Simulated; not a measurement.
# AlAs (singlet): trial inputs and their diagnosis at distance Al1–As2 = 1.948 Å

2 inputs are run for AlAs (singlet) as typed; the log has to tell whether the result can be used and what must change.

Method: the settings change from run to run; program: unnamed code, Gaussian basis.

23 further runs of the same task are left out: 19 that didn't finish, 4 set aside as unsound or not needed.

### Step 1. The system

The geometry derives from a PBE0/def2-TZVP stationary point (not a proven minimum). One bond is set to the value named and the two fragments are kept rigid. No spin-orbit coupling is included. The filled d shell of As may be among the frozen orbitals whatever the setting's name suggests; the logs give the count.

2 atoms, charge 0, spin multiplicity 1.

Atoms are counted from 1 here; the program's logs count them from 0.

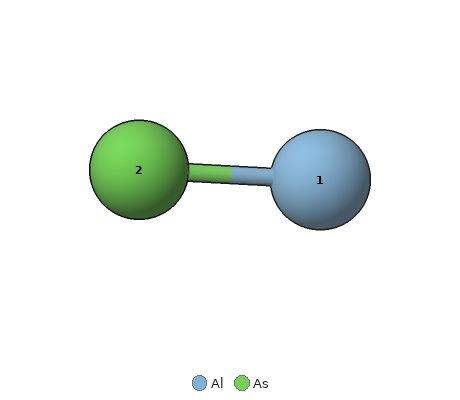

The geometry (aluminium light blue, arsenic green); atoms are numbered from 1 in the order of the file.

### Step 2. Attempt 1

File in.yaml:

```yaml
crystal:
  periodic: [false, false, false]
  atoms:
    - {symbol: Al, position_ang: [0.000000, 0.000000, 0.000000]}
    - {symbol: As, position_ang: [0.000000, 0.000000, 1.948000]}
basis:
  gaussian: {orbitals: 6-31G}
hamiltonian: {xc: pbe0}
correlation: {method: fic_mrcisd_q, electrons: valence, active_space: {window: {electrons: 2, orbitals: 2}}}
```

The run is started by

```sh
$ dft run in.yaml --threads 1 --pin off --events-out ev --progress --plain --max-ram 2393MiB
```

What it wrote:

```text
Error: invalid value for `correlation.active_space`: it starts from restricted Hartree–Fock orbitals; set hamiltonian.xc: hf without magnetization.spin_polarized
```

It took 0.03 s on 1 thread of Arm Neoverse N1, shared host.

What is wrong: The run was refused. An active space is asked on a functional's orbitals. To mend it, start from Hartree-Fock.

### Step 3. Attempt 2

File in.yaml:

```yaml
crystal:
  periodic: [false, false, false]
  atoms:
    - {symbol: Al, position_ang: [0.000000, 0.000000, 0.000000]}
    - {symbol: As, position_ang: [0.000000, 0.000000, 1.948000]}
basis:
  gaussian: {orbitals: 6-31G}
magnetization: {spin_polarized: false, initial_magnetization: 1}
correlation: {active_space: {window: {electrons: 4, orbitals: 5}, fixed_orbitals: true}}
```

Same command.

What it wrote:

```text
Error: a molecule whose nuclei and cores have a total charge of 46 cannot have a net charge of 0 together with 1 unpaired electrons
```

Wall time 0.03 s (1 thread of Arm Neoverse N1, shared host).

What is wrong: The run was refused. The number of unpaired electrons doesn't fit the electron count. Fix: make charge and initial_magnetization agree.

### Step 4. How the runs ended

```
attempt                level    ended                                                            cause    time
      1  MRCISD+Q(2,2)/6-31G  refused              an active space is asked on a functional's orbitals  0.03 s
      2     CASCI(4,5)/6-31G  refused  the number of unpaired electrons doesn't fit the electron count  0.03 s
```

2 refused.
